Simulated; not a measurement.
GdN: geometry relaxation (part 1 of 2)

The run: geometry relaxation of GdN (P6₃/mmc, 4 atoms in the cell). Method and program: DFT PBE, scalar-relativistic, plane waves, PAW, spin-polarised.

The structure was made by a generator, so it may or may not be a known phase. Figures and captions count atoms from 1; the log counts them from 0 in places.

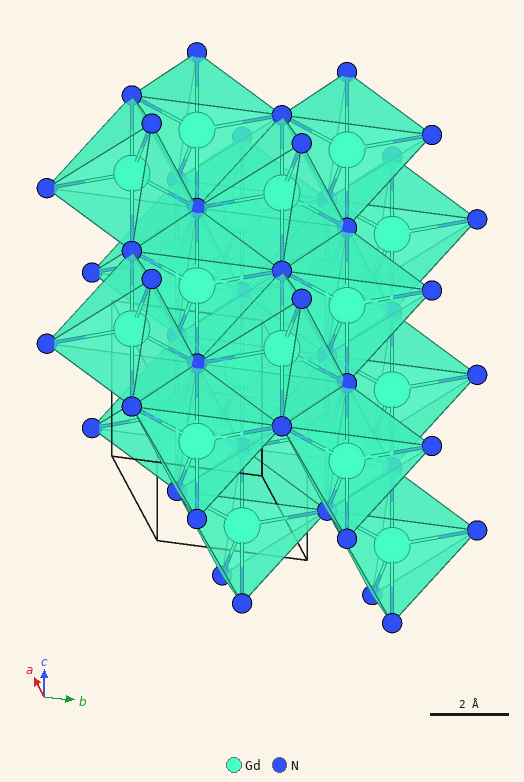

**Figure 1.** The structure as given in the input (polyhedral view of the cell of the calculation, repeated 2 × 2 × 2, seen at an oblique angle; polyhedra are completed across the faces of the cell).

Input
```yaml
crystal:
  lattice:
    - [3.9508288681, 2.8e-08, 0.0]
    - [-1.9754144583, 3.4215181518, 0.0]
    - [0.0, 0.0, 4.8712724449]
  atoms:
    - { symbol: Gd, position: [0.6666666667, 0.3333333333, 0.5], spin: 7.48 }
    - { symbol: Gd, position: [0.3333333333, 0.6666666667, 0.0], spin: -7.48 }
    - { symbol: "N", position: [0.6666666667, 0.3333333333, 0.0] }
    - { symbol: "N", position: [0.3333333333, 0.6666666667, 0.5] }
basis:
  ecutwfc: 420
kpoints:
  mp_grid: { grid: [12, 12, 6] }
hamiltonian:
  xc: pbe
scf:
  occupations: { method: gaussian, width: 0.02 }
output:
  forces: true
  stress: true
  eigenvalues: true
  populations: true
magnetization:
  spin_polarized: true
relax:
  adjacent_minimum: "off"
  f_tol: 0.01
  max_steps: 30
  cell: { stress_tol: 0.1, fix: [volume] }
```

Run on 4 threads of Arm Neoverse V2, 24 GiB of memory available, shared host.

Launch command:
```bash
dft run input.yaml --threads 4 --pin off --max-ram 8192MiB --backend cpu --events-out ev --progress --plain --runs-dir out
```

Log
```
Gd: projections on atomic orbitals take those of the free atom [Kr 4d10] 4f7 5s2 5p6 5d1 6s2, of charge +0.00 (hamiltonian.pseudopotentials.projection_atoms); the dataset's partial waves leave at most 2.5e-4 of an orbital's norm unspanned inside its sphere
Engine: dft, aarch64-unknown-linux-gnu
Pseudopotentials: kind: paw
Pseudopotential: Gd, paw, valence charge 18, recommended cutoff 420 eV (normal), Gd.paw
Pseudopotential: N, paw, valence charge 5, recommended cutoff 420 eV (normal), N.paw
Functional definition: PBE
  parameter kappa = 0.804
  parameter beta = 0.06672455060314922
  exchange = pbe_x(kappa = kappa, mu = beta*pi^2/3)
  correlation = pbe_c(beta = beta)
Crystal: 4 atoms, lattice volume = 65.849 Å³
Basis set: ecut = 420 eV, 1301 PW (Γ), exchange–correlation on 54×54×72 points (8 copies of the dense FFT grid, shifted against one another)
Bands: 37, of which v1, the nominal top of the filled ones, is band 23 counted from 1 (22 counted from 0)
Symmetry: 12 space group operations
Space group: P-6m2 (ITA 187), of the structure as read, at distance tolerance 4.0e-5 Å
Magnetic group: BNS 194.267 (UNI 1497), of the structure as read, at distance tolerance 4.0e-5 Å
k-points: 76 of 864 (time reversal used)
Non-local potential: Gd, projectors of the file, l = 0: 3, l = 1: 2, l = 2: 2, l = 3: 3
Non-local potential: N, projectors of the file, l = 0: 2, l = 1: 2, l = 2: 1
PAW form: soft (Blöchl's): semilocal exchange-correlation on the pseudo side does not see the compensation charge
PAW one-centre angular grid: Gd, 590 points (default); XC on 64 Gauss nodes
PAW one-centre angular grid: N, 110 points (default); XC on 64 Gauss nodes
Initial density: superposition of atomic densities (chi_scale 0.1, normalization cell, long waves kept (reshape's long-wave potential 0.00 eV rms))
Starting moments: Σ|m| = 14.96 μB on 2 of 4 sites
Starting magnetic order: antiferromagnet; an inversion exchanges its spin sublattices: spin-degenerate at every k-point
Initial wavefunctions: pseudopotential atomic-orbital guess
Functional: x = pbe(κ = 0.804, μ = 0.2195149727645171), c = pbe(β = 0.06672455060314922)
SCF iter   1: F=—  HF=-19438.264178 eV  |F-HF|=—  |Δ(HF+E_count)|=         —  Δρ=4.32e-2 (↑4.32e-2 ↓4.32e-2)  dr2=4.21e0  dr2_m=4.67e-1  M=0.000 μB ∫|m|=13.874 μB  β_m=0.30  ethr=3.10e-3  ⟨swp⟩=5.1  Hψ=20164  notcnv=0  defer=138
Mixer restart at iter 1: flushing history
preconditioner: auto → Resta (q_TF=auto, 2.570 Å⁻¹)  ε∞=7.0  [insulator: Δε(μ)=1.655 eV  Ē_g=12.133 eV  σ=0.020 eV  W_gap=1.00  n_scr=20 (ndim 8)  ℏωp=29.7 eV  f_vac=0.000  D(μ)=0.00/eV (n_scr^D=0)  ε∞_Penn≈7.0]
spin=Collinear: Resta preconditioning applied to the charge; magnetization (m = ρ↑ − ρ↓) channel mixes plain (no charge-response kernel on spin).
SCF iter   2: F=—  HF=-19437.970917 eV  |F-HF|=—  |Δ(HF+E_count)|=   2.93e-1  Δρ=2.90e-2 (↑2.90e-2 ↓2.90e-2)  dr2=1.42e0  dr2_m=2.49e-1  M=0.000 μB ∫|m|=13.887 μB  β_m=0.54  ethr=3.10e-3  ⟨swp⟩=2.1  Hψ=8399  notcnv=0  defer=878
SCF iter   3: F=—  HF=-19438.031205 eV  |F-HF|=—  |Δ(HF+E_count)|=   6.03e-2  Δρ=1.17e-2 (↑1.17e-2 ↓1.17e-2)  dr2=3.21e-1  dr2_m=2.44e-2  M=0.000 μB ∫|m|=13.934 μB  β_m=0.60  ethr=3.09e-3  ⟨swp⟩=2.0  Hψ=6868  notcnv=0  defer=884
SCF iter   4: F=—  HF=-19438.115715 eV  |F-HF|=—  |Δ(HF+E_count)|=   8.45e-2  Δρ=2.68e-3 (↑2.68e-3 ↓2.68e-3)  dr2=2.00e-2  dr2_m=1.51e-3  M=0.000 μB ∫|m|=13.967 μB  β_m=0.59  ethr=6.97e-4  ⟨swp⟩=3.0  Hψ=9958  notcnv=0  defer=884
SCF iter   5: F=—  HF=-19438.121708 eV  |F-HF|=—  |Δ(HF+E_count)|=   5.99e-3  Δρ=1.62e-3 (↑1.62e-3 ↓1.62e-3)  dr2=4.63e-3  dr2_m=3.43e-4  M=0.000 μB ∫|m|=13.980 μB  β_m=0.79  ethr=4.35e-5  ⟨swp⟩=3.8  Hψ=12171  notcnv=0  defer=872
SCF iter   6: F=—  HF=-19438.125781 eV  |F-HF|=—  |Δ(HF+E_count)|=   4.07e-3  Δρ=3.30e-4 (↑3.30e-4 ↓3.29e-4)  dr2=3.63e-4  dr2_m=4.68e-6  M=0.000 μB ∫|m|=13.990 μB  β_m=0.90  ethr=1.01e-5  ⟨swp⟩=2.1  Hψ=10260  notcnv=0  defer=872
SCF iter   7: F=—  HF=-19438.126072 eV  |F-HF|=—  |Δ(HF+E_count)|=   2.91e-4  Δρ=1.75e-4 (↑1.75e-4 ↓1.73e-4)  dr2=6.90e-5  dr2_m=2.18e-6  M=0.000 μB ∫|m|=13.992 μB  β_m=0.90  ethr=7.90e-7  ⟨swp⟩=2.0  Hψ=10376  notcnv=0  defer=872
SCF iter   8: F=—  HF=-19438.125770 eV  |F-HF|=—  |Δ(HF+E_count)|=   3.02e-4  Δρ=5.21e-5 (↑5.21e-5 ↓4.51e-5)  dr2=5.04e-6  dr2_m=6.97e-7  M=0.000 μB ∫|m|=13.992 μB  β_m=0.95  ethr=1.50e-7  ⟨swp⟩=2.0  Hψ=9625  notcnv=0  defer=872
SCF iter   9: F=—  HF=-19438.125771 eV  |F-HF|=—  |Δ(HF+E_count)|=   1.03e-6  Δρ=2.56e-5 (↑2.26e-5 ↓2.56e-5)  dr2=1.20e-6  dr2_m=7.35e-8  M=0.000 μB ∫|m|=13.992 μB  β_m=0.72  ethr=1.10e-8  ⟨swp⟩=2.0  Hψ=9021  notcnv=0  defer=872
SCF iter  10: F=—  HF=-19438.125770 eV  |F-HF|=—  |Δ(HF+E_count)|=   9.16e-7  Δρ=6.21e-6 (↑5.94e-6 ↓6.21e-6)  dr2=7.78e-8  dr2_m=2.40e-9  M=0.000 μB ∫|m|=13.992 μB  β_m=0.77  ethr=2.61e-9  ⟨swp⟩=2.0  Hψ=9044  notcnv=0  defer=872
SCF iter  11: F=-19438.125770 eV  HF=-19438.125770 eV  |F-HF|=2.05e-8  |Δ(HF+E_count)|=   5.07e-8  Δρ=3.42e-6 (↑3.42e-6 ↓3.42e-6)  dr2=3.15e-8  dr2_m=1.25e-9  M=0.000 μB ∫|m|=13.992 μB  ethr=1.69e-10  ⟨swp⟩=9.8  Hψ=26685  notcnv=0
SCF 1 converged in 11 iterations: F = -19438.125770 eV  dr2 = 3.15e-8
  greatest PAW one-centre occupation: 0.999 electrons in one spin orbital (limit 2), on the Gd atom at site 1 (counted from 0), in its partial waves of l = 0
relax step   1: F+E_penalty+E_count = -19438.12577032 eV  Δ(F+E_penalty+E_count) = +0.000e0 eV  max|allowed force component| = 2.313e-16 eV/Å  Δτ_max = 0.0000 Å  P = +13.834 GPa  Ω = 65.849 Å³  fix = [volume]  reactions: volume +13.834 GPa  (11 SCF iters, dr2 threshold 1.00e-7 eV, accepted)
Initial density: handed on by an earlier stage of this run
Starting moments: Σ|m| = 14.96 μB on 2 of 4 sites; this step starts from the density that it was given
Initial wavefunctions: those handed on with the density
iter 1 solved again at ethr=3.13e-8 eV; its pass at ethr=3.10e-3 eV (dr2=1.44e-5 eV) is discarded
SCF iter   1: F=—  HF=-19438.125837 eV  |F-HF|=—  |Δ(HF+E_count)|=         —  Δρ=2.98e-4 (↑2.98e-4 ↓2.98e-4)  dr2=2.18e-5  dr2_m=4.51e-5  M=0.000 μB ∫|m|=13.993 μB  β_m=0.65  ethr=3.13e-8  ⟨swp⟩=3.3  Hψ=28750  notcnv=0
preconditioner: auto → Resta (q_TF=auto, 2.570 Å⁻¹)  ε∞=6.9  [insulator: Δε(μ)=0.528 eV  Ē_g=12.196 eV  σ=0.020 eV  W_gap=1.00  n_scr=20 (ndim 8)  ℏωp=29.7 eV  f_vac=0.036  D(μ)=0.00/eV (n_scr^D=0)  ε∞_Penn≈6.9]
spin=Collinear: Resta preconditioning applied to the charge; magnetization (m = ρ↑ − ρ↓) channel mixes plain (no charge-response kernel on spin).
SCF iter   2: F=—  HF=-19438.125849 eV  |F-HF|=—  |Δ(HF+E_count)|=   1.26e-5  Δρ=1.22e-4 (↑1.22e-4 ↓1.22e-4)  dr2=5.22e-6  dr2_m=7.56e-6  M=0.000 μB ∫|m|=13.993 μB  β_m=0.65  ethr=3.13e-8  ⟨swp⟩=2.1  Hψ=7950  notcnv=0
SCF iter   3: F=—  HF=-19438.125852 eV  |F-HF|=—  |Δ(HF+E_count)|=   2.28e-6  Δρ=1.09e-5 (↑1.07e-5 ↓1.09e-5)  dr2=2.55e-7  dr2_m=1.18e-8  M=0.000 μB ∫|m|=13.993 μB  β_m=0.82  ethr=1.13e-8  ⟨swp⟩=2.0  Hψ=8994  notcnv=0
SCF iter   4: F=—  HF=-19438.125852 eV  |F-HF|=—  |Δ(HF+E_count)|=   3.74e-8  Δρ=8.32e-6 (↑8.32e-6 ↓7.95e-6)  dr2=1.87e-7  dr2_m=2.05e-9  M=0.000 μB ∫|m|=13.993 μB  β_m=0.69  ethr=5.54e-10  ⟨swp⟩=2.2  Hψ=8725  notcnv=0
SCF iter   5: F=-19438.125852 eV  HF=-19438.125852 eV  |F-HF|=1.72e-9  |Δ(HF+E_count)|=   5.20e-8  Δρ=1.47e-6 (↑1.47e-6 ↓1.45e-6)  dr2=5.32e-9  dr2_m=3.48e-10  M=0.000 μB ∫|m|=13.993 μB  ethr=3.31e-10  ⟨swp⟩=6.4  Hψ=24503  notcnv=0
SCF 2 converged in 5 iterations: F = -19438.125852 eV  dr2 = 5.32e-9
relax step   2: F+E_penalty+E_count = -19438.12585156 eV  Δ(F+E_penalty+E_count) = -8.124e-5 eV  max|allowed force component| = 1.203e-16 eV/Å  Δτ_max = 0.0000 Å  P = +13.819 GPa  Ω = 65.849 Å³  energy of the carried Pulay correction = +1.176e-5 eV  fix = [volume]  reactions: volume +13.819 GPa  (5 SCF iters, dr2 threshold 1.52e-7 eV, accepted)
Initial wavefunctions: pseudopotential atomic-orbital guess (no wavefunctions were taken with the density)
iter 1 solved again at ethr=6.15e-8 eV; its pass at ethr=3.10e-3 eV (dr2=2.83e-5 eV) is discarded
SCF iter   1: F=—  HF=-19438.125848 eV  |F-HF|=—  |Δ(HF+E_count)|=         —  Δρ=2.52e-6 (↑2.52e-6 ↓2.52e-6)  dr2=6.87e-9  dr2_m=5.07e-10  M=0.000 μB ∫|m|=13.993 μB  β_m=0.65  ethr=6.15e-8  ⟨swp⟩=3.5  Hψ=38394  notcnv=0
preconditioner: auto → Resta (q_TF=auto, 2.570 Å⁻¹)  ε∞=6.9  [insulator: Δε(μ)=0.527 eV  Ē_g=12.196 eV  σ=0.020 eV  W_gap=1.00  n_scr=20 (ndim 8)  ℏωp=29.7 eV  f_vac=0.036  D(μ)=0.00/eV (n_scr^D=0)  ε∞_Penn≈6.9]
spin=Collinear: Resta preconditioning applied to the charge; magnetization (m = ρ↑ − ρ↓) channel mixes plain (no charge-response kernel on spin).
SCF iter   2: F=—  HF=-19438.125851 eV  |F-HF|=—  |Δ(HF+E_count)|=   2.30e-6  Δρ=1.26e-6 (↑1.23e-6 ↓1.26e-6)  dr2=2.94e-9  dr2_m=8.40e-11  M=0.000 μB ∫|m|=13.993 μB  β_m=0.65  ethr=1.49e-11  ⟨swp⟩=3.4  Hψ=12671  notcnv=0
SCF iter   3: F=—  HF=-19438.125851 eV  |F-HF|=—  |Δ(HF+E_count)|=   2.00e-9  Δρ=5.99e-7 (↑5.75e-7 ↓5.99e-7)  dr2=1.23e-9  dr2_m=3.39e-11  M=0.000 μB ∫|m|=13.993 μB  β_m=0.68  ethr=6.39e-12  ⟨swp⟩=2.0  Hψ=7713  notcnv=0
SCF iter   4: F=-19438.125851 eV  HF=-19438.125851 eV  |F-HF|=6.55e-11  |Δ(HF+E_count)|=  3.27e-10  Δρ=2.62e-7 (↑2.62e-7 ↓2.60e-7)  dr2=1.37e-10  dr2_m=4.63e-12  M=0.000 μB ∫|m|=13.993 μB  ethr=1.00e-12  ⟨swp⟩=4.0  Hψ=21911  notcnv=0
SCF 3 converged in 4 iterations: F = -19438.125851 eV  dr2 = 1.37e-10
  greatest PAW one-centre occupation: 0.999 electrons in one spin orbital (limit 2), on the Gd atom at site 0 (counted from 0), in its partial waves of l = 0
relax step   3: F+E_penalty+E_count = -19438.12585069 eV  Δ(F+E_penalty+E_count) = +8.651e-7 eV  max|allowed force component| = 3.793e-16 eV/Å  Δτ_max = 0.0000 Å  P = +13.819 GPa  Ω = 65.849 Å³  fix = [volume]  reactions: volume +13.819 GPa  stress off target by 3.26e-2 GPa on what of the cell is left free  SCF on the basis re-selected at this cell (its energy is not comparable with the rows above)  (4 SCF iters)
```

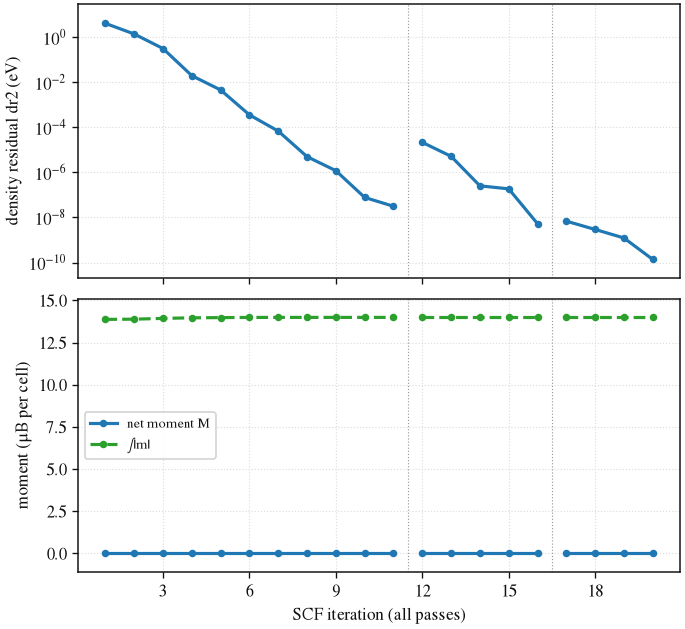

**Figure 2.** Convergence of the self-consistent field: density residual dr2 and magnetic moment against the SCF iteration. The dotted lines part the SCF passes of the relaxation: geometry steps, rejected trials and re-solves on a re-selected basis. The passes take 11, 5 and 4 iterations. The net moment stays at 0.0 μB per cell.

The PBE fixed-volume relaxation behind this (4 atoms in its input) took 24 s (wall time) on 4 threads of Arm Neoverse V2. The machine was shared with other jobs. The program was a development build.
